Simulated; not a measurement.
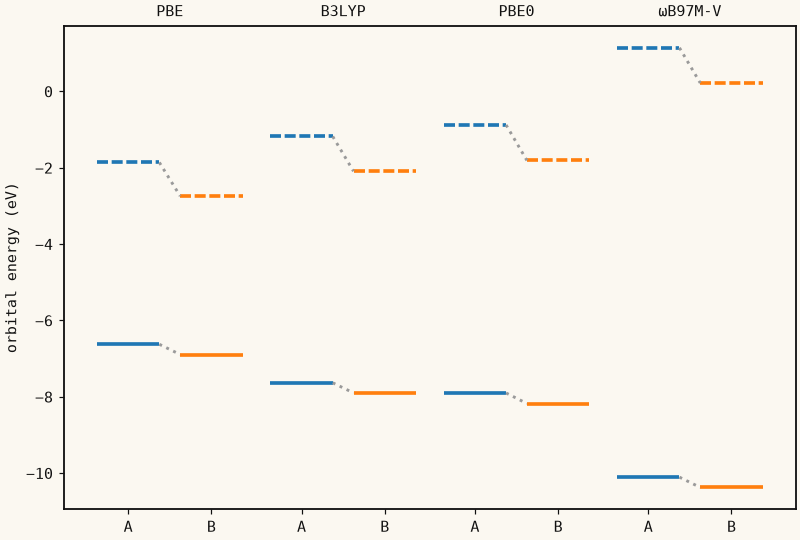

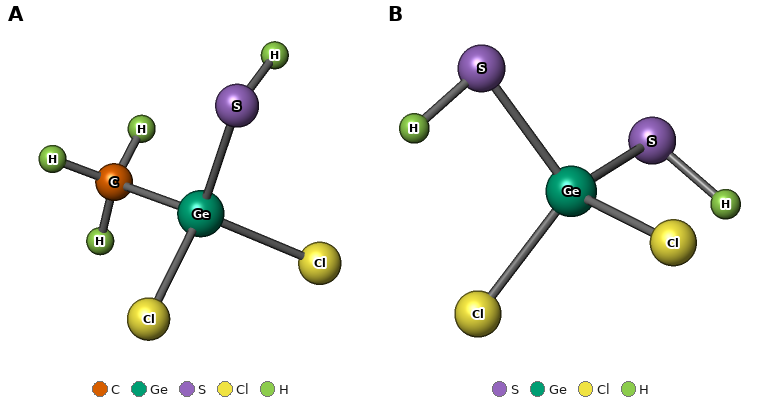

One change: A, CH₄Cl₂GeS (SMILES [CH3][Ge]([SH])([Cl])[Cl]), becomes B, GeH₂S₂Cl₂ (SMILES [SH][Ge]([SH])([Cl])[Cl]). CH₃ on Ge is replaced by SH. HOMO (solid) and LUMO (dashed) computed in def2-TZVPP at PBE0-D4/def2-TZVP geometries, both minima by their frequencies, gas phase. Empty levels above zero depend strongly on the basis.

What does the change do to HOMO and LUMO?

Answer. PBE: the HOMO falls by 0.27 eV, the LUMO falls by 0.88 eV, and the separation goes from 4.77 to 4.15 eV. B3LYP: the HOMO falls by 0.27 eV, the LUMO falls by 0.91 eV, and the separation goes from 6.45 to 5.81 eV. PBE0: the HOMO falls by 0.28 eV, the LUMO falls by 0.93 eV, and the separation goes from 7.02 to 6.37 eV. ωB97M-V: the HOMO falls by 0.27 eV, the LUMO falls by 0.92 eV, and the separation goes from 11.25 to 10.60 eV.

Do the functionals agree on the effect?

Answer. They agree on the direction for both levels; the HOMO shift lies between −0.28 and −0.27 eV and the LUMO shift between −0.93 and −0.88 eV, while the separations themselves differ by up to 6.5 eV between functionals.
